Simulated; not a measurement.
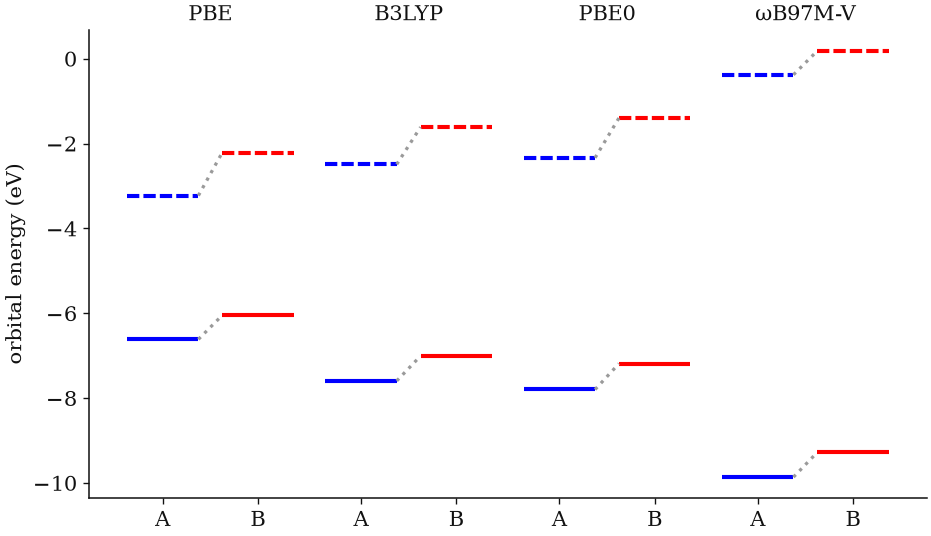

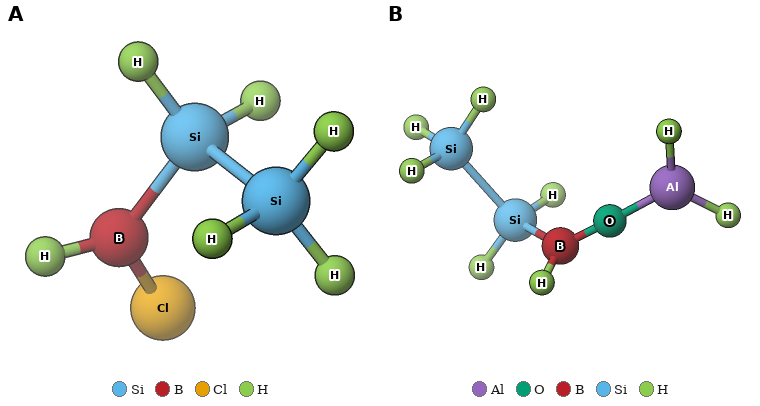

One change: A, BSi₂H₆Cl (SMILES [SiH3][SiH2]BCl), becomes B, AlBSi₂H₈O (SMILES [AlH2][O]B[SiH2][SiH3]). Cl on B is replaced by AlH₂O (bound through O). HOMO (solid) and LUMO (dashed) computed in def2-TZVPP at PBE0-D4/def2-TZVP geometries, both minima by their frequencies, gas phase. Empty levels above zero depend strongly on the basis.

> What does the change do to HOMO and LUMO?

PBE: the HOMO rises by 0.57 eV, the LUMO rises by 1.01 eV, and the separation goes from 3.39 to 3.83 eV. B3LYP: the HOMO rises by 0.59 eV, the LUMO rises by 0.88 eV, and the separation goes from 5.10 to 5.39 eV. PBE0: the HOMO rises by 0.61 eV, the LUMO rises by 0.94 eV, and the separation goes from 5.46 to 5.79 eV. ωB97M-V: the HOMO rises by 0.58 eV, the LUMO rises by 0.56 eV, and the separation goes from 9.48 to 9.46 eV.

> Do the functionals agree on the effect?

They agree on the direction for both levels; the HOMO shift lies between 0.57 and 0.61 eV and the LUMO shift between 0.56 and 1.01 eV, while the separations themselves differ by up to 6.1 eV between functionals.

Known limits of this run: one conformer of each flexible molecule.
